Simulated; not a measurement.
**Dielectric response of BaF2 (110) films**

How well do thin fluorite BaF2 (110) films screen a perpendicular field?

Main program and level: unnamed code; plane-wave DFT, LDA, built-in PAW.

## (1) Starting point

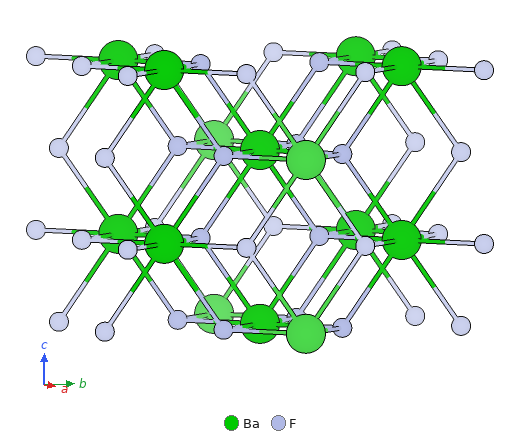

The cell as given, from the side, with the c axis up (barium green, fluorine light blue). Some periodic images of atoms are drawn too.

The cell holds 12 atoms: 4 Ba and 8 F. Cell: a = 4.384 Å, b = 6.200 Å, c = 24.576 Å, α = 90.0°, β = 90.0°, γ = 90.0°. It derives from BaF2 (fluorite BaF2). Vacuum lies along c.

## (2) Relaxation, 12 atoms, units 4

The structure is relaxed first, because levels and dipoles at a surface follow the positions of the outer atoms.

Contents of input.yaml:

```yaml
crystal:
  lattice:
    - [4.38406204, 0.0, 0.0]
    - [0.0, 6.2, 0.0]
    - [0.0, 0.0, 24.576093065]
  atoms:
    - { symbol: Ba, position: [0.5, 0.5, 0.3662095507] }
    - { symbol: F, position: [0.0, 0.75, 0.3662095507] }
    - { symbol: F, position: [0.0, 0.25, 0.3662095507] }
    - { symbol: Ba, position: [0.0, 0.0, 0.4554031836] }
    - { symbol: F, position: [0.5, 0.25, 0.4554031836] }
    - { symbol: F, position: [0.5, 0.75, 0.4554031836] }
    - { symbol: Ba, position: [0.5, 0.5, 0.5445968164] }
    - { symbol: F, position: [0.0, 0.75, 0.5445968164] }
    - { symbol: F, position: [0.0, 0.25, 0.5445968164] }
    - { symbol: Ba, position: [0.0, 0.0, 0.6337904493] }
    - { symbol: F, position: [0.5, 0.25, 0.6337904493] }
    - { symbol: F, position: [0.5, 0.75, 0.6337904493] }
kpoints:
  mp_grid: { grid: [6, 4, 1] }
hamiltonian:
  xc: lda
scf:
  occupations: { method: fixed }
  convergence: { dr2_threshold: 1.0e-09 }
efield:
  axis: 3
  dipole_correction: true
  ramp_position: 0.97
  ramp_width: 0.06
relax:
  f_tol: 0.003
  max_steps: 100
output:
  eigenvalues: true
  write_potential: true
  write_density: true
  volumetric_format: npy
```

Started as:

```sh
dft run input.yaml --threads 4 --pin off --max-ram 12288MiB --backend cpu --events-out ev --progress --plain --runs-dir out
```

Numbers of over 12 decimals in the logs are rounded to 6 here.

What it wrote:

```text
Engine: dft, aarch64-unknown-linux-gnu
Pseudopotentials: kind: paw
Pseudopotential: Ba, paw, valence charge 10, recommended cutoff 420 eV (normal), Ba.paw
Pseudopotential: F, paw, valence charge 7, recommended cutoff 420 eV (normal), F.paw
Functional definition: SPW92
  exchange = slater_x
  correlation = pw_c
Crystal: 12 atoms, lattice volume = 668.007 Å³
Basis set: ecut = 420 eV, 13069 PW (Γ)
Bands: 60, of which v1, the nominal top of the filled ones, is band 48 counted from 1 (47 counted from 0)
Symmetry: 4 space group operations
k-points: 12 of 24
Non-local potential: Ba, projectors of the file, l = 0: 3, l = 1: 2, l = 2: 2, l = 3: 2
Non-local potential: F, projectors of the file, l = 0: 2, l = 1: 2, l = 2: 1
PAW form: soft (Blöchl's): semilocal exchange-correlation on the pseudo side does not see the compensation charge
PAW frozen core: Ba, regenerated for the run's functional, and the local potential with it (the file was generated under x = pbe(κ = 0.804, μ = 0.219515), c = pbe(β = 0.066725))
PAW frozen core: F, regenerated for the run's functional, and the local potential with it (the file was generated under x = pbe(κ = 0.804, μ = 0.219515), c = pbe(β = 0.066725))
PAW one-centre angular grid: Ba, 194 points (default); XC on 64 Gauss nodes
PAW one-centre angular grid: F, 110 points (default); XC on 64 Gauss nodes
Initial density: superposition of atomic densities (neutral atoms: chi_scale 0, normalization atom), corrected by the library's trained network
Initial wavefunctions: pseudopotential atomic-orbital guess
Functional: x = slater, c = lda
SCF iter   1: F=—  HF=-29490.914755 eV  |F-HF|=—  |Δ(HF+E_count)|=         —  Δρ=8.95e-3  dr2=4.03e-1  ethr=1.77e-3  p=0.000 e·Å  D=3.79e-16 V/Å  ΔV_dip=-0.00 eV  dr2_dipole=6.74e-11  V_vac-E_F(+/−)=6.13/6.13 eV  ⟨swp⟩=5.8  Hψ=2922  notcnv=0  defer=106
efield: sawtooth ramp at fractional position 0.9700 (set: `efield.ramp_position`, or a place that a band, a saddle search or an elastic batch's reference lends), width 0.0600; the density the first Hamiltonian is built on has a dipole p = 0.000 e·Å; the dipole correction subtracts the counter field D = 3.79e-16 V/Å, which shifts the + side's vacuum level by -0.00 eV against the − side's; the planar-averaged density in the ramp window peaks in size at 5.5e-6 e/Å³
preconditioner: auto → Resta (q_TF=auto, 1.975 Å⁻¹)  ε∞=2.0  [insulator: Δε(μ)=5.079 eV  Ē_g=13.547 eV  n_scr=90 (ndim 8)  ℏωp=13.5 eV  f_vac=0.631  ε∞_Penn≈2.0  vacuum switching on, ρ_ref=1.3e-2 e/Å³]
SCF iter   2: F=—  HF=-29490.828306 eV  |F-HF|=—  |Δ(HF+E_count)|=   8.64e-2  Δρ=4.50e-3  dr2=6.38e-2  ethr=4.20e-4  p=0.000 e·Å  D=1.08e-7 V/Å  ΔV_dip=-0.00 eV  dr2_dipole=2.02e-10  V_vac-E_F(+/−)=6.50/6.50 eV  ⟨swp⟩=2.2  Hψ=1384  notcnv=0  defer=120
density mixer auto → msr1: gapped (density of states about μ 0.00 of a free-electron gas's, 90 screened modes)
SCF iter   3: F=—  HF=-29490.810427 eV  |F-HF|=—  |Δ(HF+E_count)|=   1.79e-2  Δρ=8.70e-4  dr2=2.95e-3  ethr=6.65e-5  p=-0.000 e·Å  D=-9.78e-7 V/Å  ΔV_dip=0.00 eV  dr2_dipole=6.37e-12  V_vac-E_F(+/−)=6.35/6.35 eV  ⟨swp⟩=2.0  Hψ=1212  notcnv=0  defer=120
SCF iter   4: F=—  HF=-29490.810410 eV  |F-HF|=—  |Δ(HF+E_count)|=   1.72e-5  Δρ=1.92e-4  dr2=1.43e-4  ethr=3.07e-6  p=0.000 e·Å  D=1.24e-7 V/Å  ΔV_dip=-0.00 eV  dr2_dipole=4.16e-12  V_vac-E_F(+/−)=6.34/6.34 eV  ⟨swp⟩=3.8  Hψ=907  notcnv=0  defer=120
SCF iter   5: F=—  HF=-29490.810392 eV  |F-HF|=—  |Δ(HF+E_count)|=   1.75e-5  Δρ=7.30e-5  dr2=2.17e-5  ethr=1.49e-7  p=0.000 e·Å  D=3.48e-7 V/Å  ΔV_dip=-0.00 eV  dr2_dipole=3.27e-13  V_vac-E_F(+/−)=6.33/6.33 eV  ⟨swp⟩=2.3  Hψ=1216  notcnv=0  defer=120
SCF iter   6: F=—  HF=-29490.810392 eV  |F-HF|=—  |Δ(HF+E_count)|=   5.08e-7  Δρ=1.46e-5  dr2=9.73e-7  ethr=2.26e-8  p=0.000 e·Å  D=3.40e-7 V/Å  ΔV_dip=-0.00 eV  dr2_dipole=2.07e-13  V_vac-E_F(+/−)=6.33/6.33 eV  ⟨swp⟩=2.2  Hψ=1172  notcnv=0  defer=118
SCF iter   7: F=—  HF=-29490.810290 eV  |F-HF|=—  |Δ(HF+E_count)|=   1.01e-4  Δρ=2.47e-6  dr2=3.26e-8  ethr=1.01e-9  p=-0.000 e·Å  D=-1.03e-7 V/Å  ΔV_dip=0.00 eV  dr2_dipole=2.29e-13  V_vac-E_F(+/−)=6.33/6.33 eV  ⟨swp⟩=2.4  Hψ=1270  notcnv=0  defer=113
iter 8 did not close the SCF: its close was put off until two iterations running show no level that it waits for move by more than its bar (scf_convergence_deferred on its scf_iter line)
SCF iter   8: F=-29490.810290 eV  HF=-29490.810290 eV  |F-HF|=6.58e-10  |Δ(HF+E_count)|=   3.32e-8  Δρ=3.31e-7  dr2=8.12e-10  ethr=1.04e-12  p=0.000 e·Å  D=2.93e-8 V/Å  ΔV_dip=-0.00 eV  dr2_dipole=3.18e-14  V_vac-E_F(+/−)=6.33/6.33 eV  ⟨swp⟩=24.9  Hψ=7156  notcnv=0
iter 9 did not close the SCF: its close was put off until two iterations running show no level that it waits for move by more than its bar (scf_convergence_deferred on its scf_iter line)
SCF iter   9: F=-29490.810290 eV  HF=-29490.810290 eV  |F-HF|=4.00e-11  |Δ(HF+E_count)|=  6.66e-10  Δρ=8.52e-8  dr2=3.49e-11  ethr=1.00e-12  p=-0.000 e·Å  D=-3.50e-8 V/Å  ΔV_dip=0.00 eV  dr2_dipole=5.36e-14  V_vac-E_F(+/−)=6.33/6.33 eV  ⟨swp⟩=5.0  Hψ=3685  notcnv=0
SCF iter  10: F=-29490.810290 eV  HF=-29490.810290 eV  |F-HF|=4.00e-11  |Δ(HF+E_count)|=  3.64e-12  Δρ=1.02e-7  dr2=4.37e-11  ethr=1.00e-12  p=0.000 e·Å  D=3.32e-8 V/Å  ΔV_dip=-0.00 eV  dr2_dipole=7.85e-14  V_vac-E_F(+/−)=6.33/6.33 eV  ⟨swp⟩=5.0  Hψ=3419  notcnv=0
SCF 1 converged in 10 iterations: F = -29490.810290 eV  dr2 = 4.37e-11
  greatest PAW one-centre occupation: 0.955 electrons in one spin orbital (limit 2), on the Ba atom at site 3 (counted from 0), in its partial waves of l = 0
relax step   1: F+E_penalty+E_count = -29490.81029037 eV  Δ(F+E_penalty+E_count) = +0.000e0 eV  max|allowed force component| = 1.118e0 eV/Å  Δτ_max = 0.0000 Å  (10 SCF iters, accepted)
Initial density: handed on by an earlier stage of this run
Initial wavefunctions: those handed on with the density
iter 1 solved again at ethr=4.55e-4 eV; its pass at ethr=3.10e-3 eV (dr2=4.37e-1 eV) is discarded
SCF iter   1: F=—  HF=-29491.454288 eV  |F-HF|=—  |Δ(HF+E_count)|=         —  Δρ=4.91e-3  dr2=4.39e-1  ethr=4.55e-4  p=0.000 e·Å  D=3.32e-8 V/Å  ΔV_dip=-0.00 eV  dr2_dipole=2.07e-10  V_vac-E_F(+/−)=6.52/6.52 eV  ⟨swp⟩=1.0  Hψ=3007  notcnv=0  defer=100
[...]
SCF iter   9: F=—  HF=-29491.481110 eV  |F-HF|=—  |Δ(HF+E_count)|=   4.22e-9  Δρ=9.04e-7  dr2=4.82e-9  ethr=6.22e-11  p=0.000 e·Å  D=4.05e-7 V/Å  ΔV_dip=-0.00 eV  dr2_dipole=3.26e-15  V_vac-E_F(+/−)=6.80/6.80 eV  ⟨swp⟩=2.0  Hψ=1085  notcnv=0  defer=120  κ⁻¹=8.4e-9(r=8)
SCF iter  10: F=-29491.481110 eV  HF=-29491.481110 eV  |F-HF|=8.37e-11  |Δ(HF+E_count)|=   2.01e-9  Δρ=2.56e-7  dr2=2.66e-10  ethr=1.04e-12  p=0.000 e·Å  D=4.24e-7 V/Å  ΔV_dip=-0.00 eV  dr2_dipole=2.14e-16  V_vac-E_F(+/−)=6.80/6.80 eV  ⟨swp⟩=22.1  Hψ=6223  notcnv=0
SCF 3 converged in 10 iterations: F = -29491.481110 eV  dr2 = 2.66e-10
  greatest PAW one-centre occupation: 0.956 electrons in one spin orbital (limit 2), on the Ba atom at site 6 (counted from 0), in its partial waves of l = 0
relax step   3: F+E_penalty+E_count = -29491.48110966 eV  Δ(F+E_penalty+E_count) = -1.971e-1 eV  max|allowed force component| = 1.021e-1 eV/Å  Δτ_max = 0.1946 Å  (10 SCF iters, accepted)
[...]
relax step   4: F+E_penalty+E_count = -29491.48357737 eV  Δ(F+E_penalty+E_count) = -2.468e-3 eV  max|allowed force component| = 2.457e-2 eV/Å  Δτ_max = 0.0110 Å  (8 SCF iters, accepted)
[...]
relax step   5: F+E_penalty+E_count = -29491.48367204 eV  Δ(F+E_penalty+E_count) = -9.468e-5 eV  max|allowed force component| = 5.851e-3 eV/Å  Δτ_max = 0.0029 Å  (6 SCF iters, accepted)
SCF iter   1: F=—  HF=-29491.483791 eV  |F-HF|=—  |Δ(HF+E_count)|=         —  Δρ=1.96e-5  dr2=4.99e-6  ethr=2.61e-8  p=-0.000 e·Å  D=-1.99e-7 V/Å  ΔV_dip=0.00 eV  dr2_dipole=3.55e-15  V_vac-E_F(+/−)=6.81/6.81 eV  ⟨swp⟩=2.0  Hψ=1468  notcnv=0  defer=110
efield: sawtooth ramp at fractional position 0.9700 (set: `efield.ramp_position`, or a place that a band, a saddle search or an elastic batch's reference lends), width 0.0600; the density the first Hamiltonian is built on has a dipole p = -0.000 e·Å; the dipole correction subtracts the counter field D = -1.99e-7 V/Å, which shifts the + side's vacuum level by +0.00 eV against the − side's; the planar-averaged density in the ramp window peaks in size at 4.0e-7 e/Å³
preconditioner: auto → Resta (q_TF=auto, 1.975 Å⁻¹)  ε∞=1.8  [insulator: Δε(μ)=5.825 eV  Ē_g=15.404 eV  n_scr=90 (ndim 8)  ℏωp=14.1 eV  f_vac=0.650  ε∞_Penn≈1.8  vacuum switching on, ρ_ref=1.7e-2 e/Å³]
SCF iter   2: F=—  HF=-29491.483680 eV  |F-HF|=—  |Δ(HF+E_count)|=   1.11e-4  Δρ=8.15e-6  dr2=7.21e-7  ethr=5.20e-9  p=-0.000 e·Å  D=-1.85e-7 V/Å  ΔV_dip=0.00 eV  dr2_dipole=7.32e-15  V_vac-E_F(+/−)=6.81/6.81 eV  ⟨swp⟩=2.5  Hψ=1196  notcnv=0  defer=60  κ⁻¹=1.0e0(r=1)
density mixer auto → broyden: gapped, where msr1 would fit the directions that read negative (density of states about μ 0.00 of a free-electron gas's, 90 screened modes)
SCF iter   3: F=—  HF=-29491.483680 eV  |F-HF|=—  |Δ(HF+E_count)|=   2.62e-7  Δρ=2.40e-6  dr2=2.58e-8  ethr=7.51e-10  p=-0.000 e·Å  D=-1.55e-7 V/Å  ΔV_dip=0.00 eV  dr2_dipole=1.21e-14  V_vac-E_F(+/−)=6.81/6.81 eV  ⟨swp⟩=2.2  Hψ=1031  notcnv=0  defer=60  κ⁻¹=1.9e-2(r=2)
SCF iter   4: F=—  HF=-29491.483680 eV  |F-HF|=—  |Δ(HF+E_count)|=   1.24e-9  Δρ=7.40e-7  dr2=2.30e-9  ethr=2.69e-11  p=-0.000 e·Å  D=-1.87e-7 V/Å  ΔV_dip=0.00 eV  dr2_dipole=1.76e-15  V_vac-E_F(+/−)=6.81/6.81 eV  ⟨swp⟩=2.7  Hψ=1237  notcnv=0  defer=60  κ⁻¹=3.2e-3(r=3)
SCF iter   5: F=-29491.483680 eV  HF=-29491.483680 eV  |F-HF|=7.28e-11  |Δ(HF+E_count)|=  2.29e-10  Δρ=2.89e-7  dr2=4.08e-10  ethr=1.04e-12  p=-0.000 e·Å  D=-1.80e-7 V/Å  ΔV_dip=0.00 eV  dr2_dipole=5.28e-17  V_vac-E_F(+/−)=6.81/6.81 eV  ⟨swp⟩=11.1  Hψ=4544  notcnv=0
SCF 6 converged in 5 iterations: F = -29491.483680 eV  dr2 = 4.08e-10
relax step   6: F+E_penalty+E_count = -29491.48367970 eV  Δ(F+E_penalty+E_count) = -7.660e-6 eV  max|allowed force component| = 8.084e-4 eV/Å  Δτ_max = 0.0007 Å  (5 SCF iters, accepted)
WARN: The output density's exchange-correlation potential varies sharply where the density is thin. Do not read a vacuum level from v_tot or v_xc, or from such a field of the output density. On a cell that repeats whose density bears no net charge and no dipole along the vacuum's axis use v_es (v_loc + v_h of the components); under efield.dipole_correction with no amplitude use v_es + v_field, which holds any externa [...]
SCF converged after 5 iterations
Stability not checked: this state was not tested for a lower state beside it, because the mixer in use, unlike msr1, does not test its closes by its own steps (another_mixer; see scf.mixing.algorithm and scf.lower_state_search)
Free energy (F): -29491.483680 eV
Harris-Foulkes:  -29491.483680 eV  (|F-HF|=7.28e-11)
Internal energy: -29491.483680 eV  (E = F + TS)
E sigma→0 (E₀):  -29491.483680 eV
Fermi energy:    -3.325801 eV
Dipole field:    D = -0.000000 V/Å  (p = -0.000001 e·Å, saw-weighted, corrected)
Work function:   Φ+ = 6.8103 eV   Φ− = 6.8103 eV
Levels:          The Fermi level and band energies are counted from a zero that moves with the ramp; work functions are not
--- Per-component energies (eV) ---
  E_band       = -1045.041245
  E_kinetic    = 2323.593543
  E_local      = -63796.964580  (includes V_loc(G=0)·N_el)
  E_nonlocal   = 845.734450
  E_hartree    = 30815.924906
  E_xc         = -1298.082725
  E_vxc        = -1359.587332  (∫ρ·V_xc dr)
  E_paw        = -21729.947652  (= ΣΔE_a)
  E_vpaw       = -689.682727  (= ΣTr[D̂ρ^β])
  E_aug_tail   = 0.016111  (compensation charges beyond the density's cutoff)
  E_efield     = 0.000000  (sawtooth field / dipole correction)
  E_vefield    = -0.000000  (∫n·V_field dr)
  E_ewald      = 23346.206191
  E_core_change = 2.036076  (= ΣΔE_core)
  E_smearing   = -0.000000  (= −TS)
  E_closure    = -0.000000  (closes the sum)
  Σ components = -29491.483680   (vs F -29491.483680, Δ=0.00e0)
--- Forces (eV/Å), atoms counted from 1 ---
  atom   1  Ba     0.00000000     0.00000000     0.00080861
  atom   2  F      0.00000000     0.00056838    -0.00000383
  atom   3  F      0.00000000    -0.00056838    -0.00000383
  atom   4  Ba     0.00000000    -0.00000000    -0.00057490
  atom   5  F      0.00000000    -0.00047601    -0.00025896
  atom   6  F      0.00000000     0.00047601    -0.00025896
  atom   7  Ba     0.00000000     0.00000000     0.00057509
  atom   8  F      0.00000000    -0.00047531     0.00025917
  atom   9  F      0.00000000     0.00047531     0.00025917
  atom  10  Ba     0.00000000    -0.00000000    -0.00080779
  atom  11  F      0.00000000     0.00056935     0.00000468
  atom  12  F      0.00000000    -0.00056935     0.00000468
  max |Σ_I F_I| component: 3.14e-6 eV/Å
--- Band table (eV; the first three rows and the last of 12) ---
  k-point 0: bands = [... 44 lower, -3.4333, -3.4245, -3.3735, -3.3258, 2.4997, 2.7218, 3.5239, 3.6620, ... 8 higher]
  k-point 1: bands = [... 44 lower, -3.4014, -3.3968, -3.3961, -3.3617, 2.8041, 2.9477, 3.8009, 3.8275, ... 8 higher]
  k-point 2: bands = [... 44 lower, -3.3757, -3.3757, -3.3731, -3.3731, 3.3477, 3.3478, 3.7699, 3.7699, ... 8 higher]
  k-point 11: bands = [... 44 lower, -3.6359, -3.6359, -3.4463, -3.4463, 3.8973, 3.8973, 4.4757, 4.4757, ... 8 higher]
--- Relaxed structure (6 steps of the walk, 6 accepted, 0 SCFs on fresh bases) ---
  F+E_penalty+E_count = -29491.48367970 eV   max|allowed force component| = 8.084e-4 eV/Å
  atoms:
    - { symbol: Ba, position: [0.5, 0.500000, 0.379756] }
    - { symbol: F, position: [0, 0.724461, 0.375993] }
    - { symbol: F, position: [0, 0.275539, 0.375993] }
    - { symbol: Ba, position: [0, 0, 0.453230] }
    - { symbol: F, position: [0.5, 0.245922, 0.458744] }
    - { symbol: F, position: [0.5, 0.754078, 0.458744] }
    - { symbol: Ba, position: [0.5, 0.500000, 0.546770] }
    - { symbol: F, position: [0, 0.745922, 0.541256] }
    - { symbol: F, position: [0, 0.254078, 0.541256] }
    - { symbol: Ba, position: [0, -2.519203078502035e-18, 0.620244] }
    - { symbol: F, position: [0.5, 0.224462, 0.624007] }
    - { symbol: F, position: [0.5, 0.775538, 0.624007] }
```

The job ended after 82 s (4 threads of Arm Neoverse V1, shared host; peak memory 1.3 GiB; 5.3 min of CPU time).

The steps of the relaxation:

```csv
step,energy less that of the first step (eV),largest force component (eV/Å)
1,0.0000,1.1178
2,-0.4737,0.4260
3,-0.6708,0.1021
4,-0.6733,0.0246
5,-0.6734,0.0059
6,-0.6734,0.0008
```

The run keeps the 4 symmetry operations that it works with, so distortions that break them were not tested.

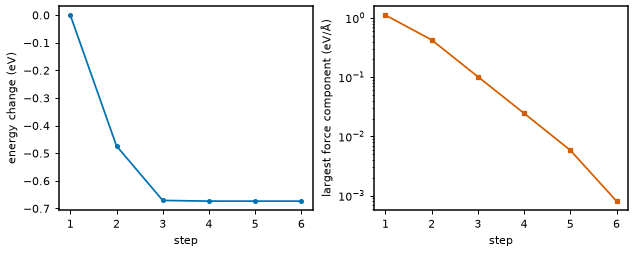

Energy and largest force along the relaxation.

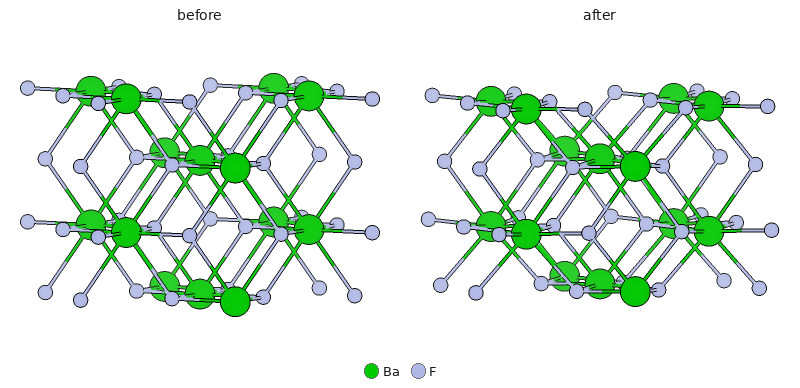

Before and after, at one scale.

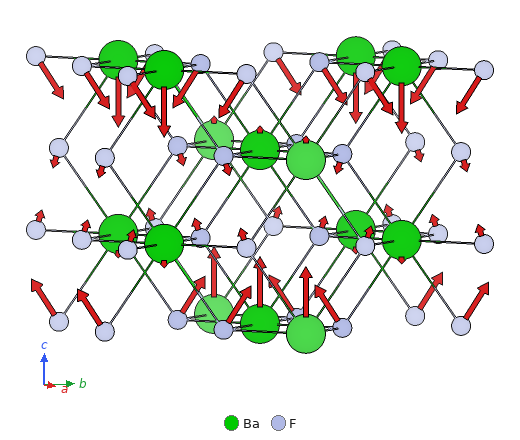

Displacements in the relaxation, exaggerated; the longest in the cell stands for 0.33 Å. Some periodic images of atoms are drawn too.

The atoms that moved most (Å):

```csv
atom,dx,dy,dz,length
Ba10,0.000,0.000,-0.333,0.333
Ba1,0.000,0.000,0.333,0.333
F3,0.000,0.158,0.240,0.288
F2,0.000,-0.158,0.240,0.288
F12,0.000,0.158,-0.240,0.288
F11,0.000,-0.158,-0.240,0.288
F5,0.000,-0.025,0.082,0.086
F6,0.000,0.025,0.082,0.086
```

The relaxed structure:

```cif
data_structure
_symmetry_space_group_name_H-M 'P 1'
_symmetry_Int_Tables_number 1
_cell_length_a 4.3841
_cell_length_b 6.2000
_cell_length_c 24.5761
_cell_angle_alpha 90.000
_cell_angle_beta 90.000
_cell_angle_gamma 90.000
_cell_volume 668.01
loop_
_atom_site_label
_atom_site_type_symbol
_atom_site_fract_x
_atom_site_fract_y
_atom_site_fract_z
_atom_site_occupancy
Ba1 Ba 0.50000 0.50000 0.37976 1
F2 F 0.00000 0.72446 0.37599 1
F3 F 0.00000 0.27554 0.37599 1
Ba4 Ba 0.00000 0.00000 0.45323 1
F5 F 0.50000 0.24592 0.45874 1
F6 F 0.50000 0.75408 0.45874 1
Ba7 Ba 0.50000 0.50000 0.54677 1
F8 F 0.00000 0.74592 0.54126 1
F9 F 0.00000 0.25408 0.54126 1
Ba10 Ba 0.00000 0.00000 0.62024 1
F11 F 0.50000 0.22446 0.62401 1
F12 F 0.50000 0.77554 0.62401 1
```

This step gave:

```
gap on the k-mesh             : 5.826 eV
dipole along the normal       : -6.45e-7 e·Å
ionisation energy, upper face : 6.810 eV
electron affinity, upper face : 0.9848 eV
```

Running mean over 2.192 Å of the planar mean; the ramp of the sawtooth is left out. Table of electron's electrostatic potential energy less the highest filled level by z:

```
z (Å)  electron's electrostatic potential energy less the highest filled level (eV)
    4                                                                          6.81
    5                                                                          6.81
    6                                                                          6.81
    7                                                                          6.73
    8                                                                          4.82
    9                                                                          1.23
   10                                                                        -0.477
   11                                                                         0.190
   12                                                                         0.808
   13                                                                         0.812
   14                                                                        -0.437
   15                                                                         0.196
   16                                                                          2.35
   17                                                                          6.21
   18                                                                          6.79
   19                                                                          6.81
   20                                                                          6.81
   21                                                                          6.81
```

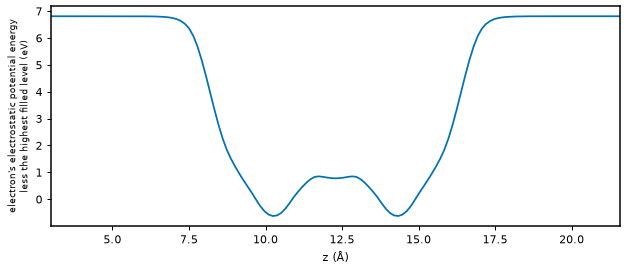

Electron's electrostatic potential energy less the highest filled level, plotted against z.

The relaxation took 6 steps and lowered the energy by 0.67 eV; the largest force on the free atoms ends at 8.1e-4 eV/Å.

The gap is 5.83 eV, with the valence edge 6.81 eV and the conduction edge 0.98 eV under the upper vacuum level.

(Part 1 of 4 ends here.)

[Logs are printed without paths, hosts, clocks, repeated set-up lines and the standing remarks that a program may print on its own settings, such as how far it seeks lower states.]

[Hosts, paths, dates, database ids (printed as entryN), source tags and the programs' standing remarks are cut or masked in the printed files.]

[Maps of the electrostatic potential energy from the program leave out the sawtooth potential of an applied field or a dipole correction, so their vacuum need not be flat; planar profiles and work functions include it.]
